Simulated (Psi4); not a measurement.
# One shape, several levels: triplet LiF

Wanted: a comparison of 3 runs (U-wB97M-V/cc-pVTZ, UM06-L/cc-pVTZ, USVWN5/cc-pVTZ) of triplet LiF. 

Program for the calculation: Psi4 1.11.

1 further run of the same task is left out (it didn't finish).

**1. The system as given**

LiF has 2 atoms, charge 0, and is taken as a triplet. As SMILES of the parent species, `[Li][F]`. The shape is that of a PBE0-D4/def2-TZVP optimisation. That shape belongs to the parent species and isn't relaxed for this state.

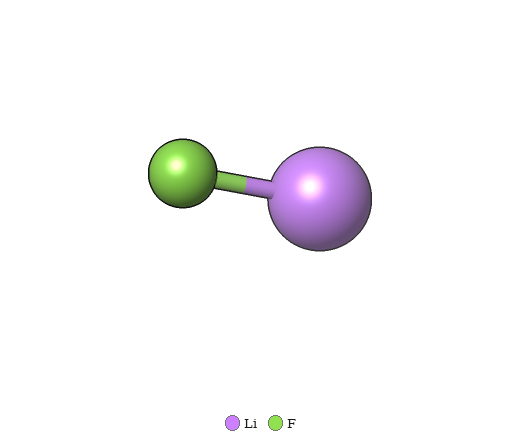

The structure, seen from a chosen angle (lithium purple, fluorine green).

**2. The energy at U-wB97M-V/cc-pVTZ (run 1)**

job.in reads:

```
memory 2.2 GB

molecule m {
  0 3
  Li
  F 1 r2

  r2 = 1.559671
  units angstrom
  symmetry c1
  no_reorient
  no_com
}

set basis cc-pVTZ
set reference uks
set puream true
set e_convergence 1e-09
set d_convergence 1e-08
set scf_type pk
set dft_radial_points 99
set dft_spherical_points 590
set maxiter 100

energy('wb97m-v')
```

The run is started by

```
$ psi4 -i job.in -o job.out -n 1
```

job.out:

```text
[...]
  Running in c1 symmetry.
[...]
  Nuclear repulsion =    9.160768321068995
[...]
  Multiplicity = 3
[...]
  Nalpha       = 7
  Nbeta        = 5
[...]
    Number of basis functions: 60
[...]
   @UKS iter   1:  -107.17485066517783   -3.77272e-01   2.12659e-03 DIIS/ADIIS
[...]
   @UKS iter  10:  -107.18286826795467   -3.35660e-11   8.27314e-09 DIIS
[...]
   @S^2 Observed:                2.001497542E+00
[...]
  @UKS Final Energy:  -107.18286826795467
   => Energetics <=
    Nuclear Repulsion Energy =              9.1607683210689945
    One-Electron Energy =                -166.0553329260658302
    Two-Electron Energy =                  58.5345092518785890
    DFT Exchange-Correlation Energy =      -8.8748627203853232
    Empirical Dispersion Energy =           0.0000000000000000
    VV10 Nonlocal Energy =                  0.0520498055488983
    Total Energy =                       -107.1828682679546745
[...]
 Multipole Moments:
 ------------------------------------------------------------------------------------
     Multipole            Electronic (a.u.)      Nuclear  (a.u.)        Total (a.u.)
 ------------------------------------------------------------------------------------
 L = 1.  Multiply by 2.5417464519 to convert [e a0] to [Debye]
 Dipole X            :         -0.0000000            0.0000000           -0.0000000
 Dipole Y            :          0.0000000            0.0000000            0.0000000
 Dipole Z            :          0.1397215            0.6966423            0.8363638
 Magnitude           :                                                    0.8363638
[...]
```

It took 38 s on 1 thread of Intel Xeon at 2.50GHz (Skylake/Cascade Lake), shared host; peak memory 0.81 GiB.

**3. A single-point energy at UM06-L/cc-pVTZ (run 2)**

input.in reads:

```
memory 2.2 GB

molecule m {
  0 3
  Li    -0.664430     0.218370    -0.344950
  F      0.664430    -0.218370     0.344950
  units angstrom
  symmetry c1
  no_reorient
  no_com
}

set {
  basis                cc-pVTZ
  reference            uks
  puream               true
  e_convergence        1e-09
  d_convergence        1e-08
  scf_type             pk
  dft_radial_points    99
  dft_spherical_points 590
  maxiter              100
}

energy_value, wavefunction = energy("m06-l", return_wfn=True)
```

The run is started by

```
$ psi4 input.in input.out -n 1
```

input.out:

```text
[...]
  Running in c1 symmetry.
[...]
  Nuclear repulsion =    9.160769998843989
[...]
  Multiplicity = 3
[...]
  Nalpha       = 7
  Nbeta        = 5
[...]
    Number of basis functions: 60
[...]
   @UKS iter   1:  -107.18745265706971   -2.15132e-01   2.79305e-03 ADIIS/DIIS
[...]
   @UKS iter  62:  -107.19798518435151   -8.66862e-13   8.10836e-09 DIIS
[...]
   @S^2 Observed:                2.003231068E+00
[...]
  @UKS Final Energy:  -107.19798518435151
   => Energetics <=
    Nuclear Repulsion Energy =              9.1607699988439890
    One-Electron Energy =                -166.0209019387729086
    Two-Electron Energy =                  61.8965499267439370
    DFT Exchange-Correlation Energy =     -12.2344031711665320
    Empirical Dispersion Energy =           0.0000000000000000
    VV10 Nonlocal Energy =                  0.0000000000000000
    Total Energy =                       -107.1979851843515092
[...]
 Multipole Moments:
 ------------------------------------------------------------------------------------
     Multipole            Electronic (a.u.)      Nuclear  (a.u.)        Total (a.u.)
 ------------------------------------------------------------------------------------
 L = 1.  Multiply by 2.5417464519 to convert [e a0] to [Debye]
 Dipole X            :         -6.3254996            7.5335444            1.2080447
 Dipole Y            :          2.0789238           -2.4759570           -0.3970331
 Dipole Z            :         -3.2839894            3.9111662            0.6271767
 Magnitude           :                                                    1.4178710
[...]
```

It took 66 s on 1 thread of Intel Xeon at 2.50GHz (Skylake/Cascade Lake), shared host; peak memory 0.8 GiB.

**4. The energy at USVWN5/cc-pVTZ (run 3)**

calc.inp reads:

```
memory 2200 mb

molecule system {
  0 3
  Li    -0.664430     0.218370    -0.344950
  F      0.664430    -0.218370     0.344950
  symmetry c1
}

set {
  basis cc-pVTZ
  reference uks
  puream true
  e_convergence 1e-09
  d_convergence 1e-08
  scf_type pk
  dft_radial_points 99
  dft_spherical_points 590
  maxiter 100
}

energy('scf', dft_functional={"name": "SVWN5", "x_functionals": {"LDA_X": {}}, "c_functionals": {"LDA_C_VWN": {}}})
```

The run is started by

```
$ psi4 -i calc.inp -o calc.out -n 1
```

calc.out:

```text
[...]
  Running in c1 symmetry.
[...]
  Nuclear repulsion =    9.160769998843989
[...]
  Multiplicity = 3
[...]
  Nalpha       = 7
  Nbeta        = 5
[...]
    Number of basis functions: 60
[...]
   @UKS iter   1:  -106.41940309522326   -1.73558e-01   2.43205e-03 DIIS/ADIIS
[...]
   @UKS iter  12:  -106.42576972090600   -3.12639e-13   1.57964e-09 DIIS
[...]
   @S^2 Observed:                2.000934026E+00
[...]
  @UKS Final Energy:  -106.42576972090600
   => Energetics <=
    Nuclear Repulsion Energy =              9.1607699988439890
    One-Electron Energy =                -165.9079308398610237
    Two-Electron Energy =                  61.6968548470241274
    DFT Exchange-Correlation Energy =     -11.3754637269130896
    Empirical Dispersion Energy =           0.0000000000000000
    VV10 Nonlocal Energy =                  0.0000000000000000
    Total Energy =                       -106.4257697209060041
[...]
 Multipole Moments:
 ------------------------------------------------------------------------------------
     Multipole            Electronic (a.u.)      Nuclear  (a.u.)        Total (a.u.)
 ------------------------------------------------------------------------------------
 L = 1.  Multiply by 2.5417464519 to convert [e a0] to [Debye]
 Dipole X            :          0.0000000            0.0000000            0.0000000
 Dipole Y            :         -0.0000000            0.0000000           -0.0000000
 Dipole Z            :          0.1928976            0.6966421            0.8895398
 Magnitude           :                                                    0.8895398
[...]
```

Wall time 11 s (1 thread of Intel Xeon at 2.50GHz (Skylake/Cascade Lake), shared host); peak memory 0.36 GiB.

**5. Overview of the runs**

| run | level | energy (Eh) | dipole moment (D) | HOMO energy (eV) | ⟨S²⟩ | wall time |
| --- | --- | --- | --- | --- | --- | --- |
| 1 | U-wB97M-V/cc-pVTZ | -107.182868 | 2.13 | -4.42 | 2.001 | 38 s |
| 2 | UM06-L/cc-pVTZ | -107.197985 | 3.60 | -2.67 | 2.003 | 66 s |
| 3 | USVWN5/cc-pVTZ | -106.425770 | 2.26 | -2.83 | 2.001 | 11 s |

**6. Outcome**

| quantity | value |
| --- | --- |
| run 3: total energy | -106.42577 Eh |
| run 3: dipole moment | 2.26 D |
| run 3: HOMO energy (highest over α and β) | -2.83 eV |
| run 3: ⟨S²⟩ | 2.001 |

In words: The dipole moment (its size) runs from 2.13 D (U-wB97M-V/cc-pVTZ) to 3.60 D (UM06-L/cc-pVTZ). Totals of different functionals can't be ranked against each other. All runs together took 1.9 min, the longest 66 s.
